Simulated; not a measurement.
# What relaxation does to B₂O₃ glass

A B₂O₃ glass at 1.92 g/cm³. 220 atoms were held at 3000 K as a melt, then quenched to 300 K at 100 K/ps, with Guillot and Sator's pair potential (2007) with the boron terms of Wang and co-workers (2018). After that cell and atoms were relaxed with PBE, which took the density from 1.92 to 1.98 g/cm³. The plots compare the cell that the potential left with the relaxed one, as smoothed shares.

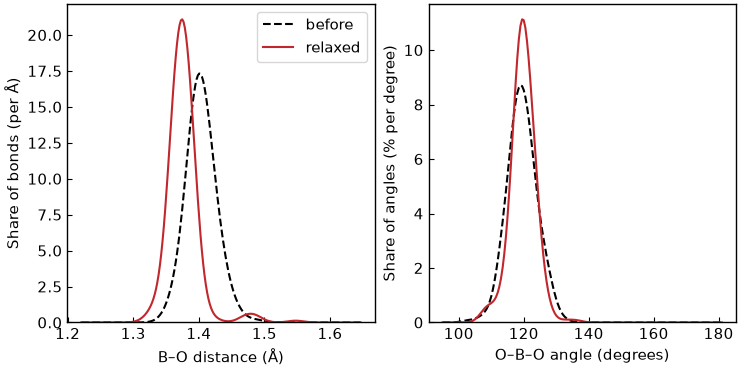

The mean B–O bond goes from 1.404 to 1.377 Å. The O–B–O angles average 119.5° before and 119.7° after, with standard deviations of 4.4° and 3.7°. The relaxation frees 121 meV per atom; the start was a snapshot at 300 K, so about 39 meV of it is heat, and part of the first spread is thermal motion. No B atom changes its number of O neighbours.

Values given without a source come from calculations.

Measured cost of the runs behind these results (PBE, B2O3, 220 atoms, k-mesh 1×1×1, cutoff 420 eV), all on 4 threads of Intel Xeon Platinum 8259CL at 2.50GHz (Skylake/Cascade Lake), shared host:

| run | wall time |
| --- | --- |
| SCF | 69 s |
| cell relaxation | 25 min |
